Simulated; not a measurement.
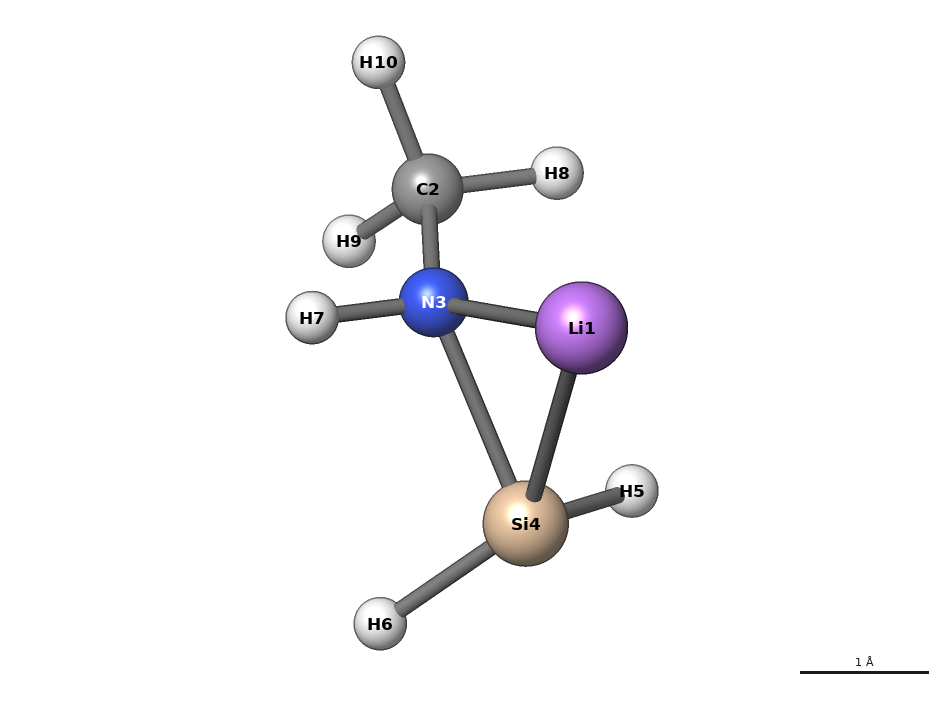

Computed geometry: PBE0-D4/def2-TZVP optimisation. No frequency run is at hand to confirm it as a minimum.

Estimate the angles Li1–N3–C2, Li1–Si4–N3, Li1–Si4–H5, Li1–Si4–H6, C2–N3–Si4, C2–N3–H7, N3–Li1–Si4, N3–C2–H8, N3–C2–H9, N3–Si4–H5, N3–Si4–H6, Si4–N3–H7.

| angle | degrees |
| --- | --- |
| Li1–N3–C2 | 135.5 |
| Li1–Si4–N3 | 52.8 |
| Li1–Si4–H5 | 113.1 |
| Li1–Si4–H6 | 141.0 |
| C2–N3–Si4 | 118.8 |
| C2–N3–H7 | 108.2 |
| N3–Li1–Si4 | 51.1 |
| N3–C2–H8 | 109.1 |
| N3–C2–H9 | 112.6 |
| N3–Si4–H5 | 98.2 |
| N3–Si4–H6 | 103.3 |
| Si4–N3–H7 | 106.6 |

Timing: the PBE0-D4/def2-TZVP run behind this (10 atoms in its input) took 36 s (wall time) on 2 threads of Arm Neoverse V2. The host was shared with other jobs. The program was a development build.
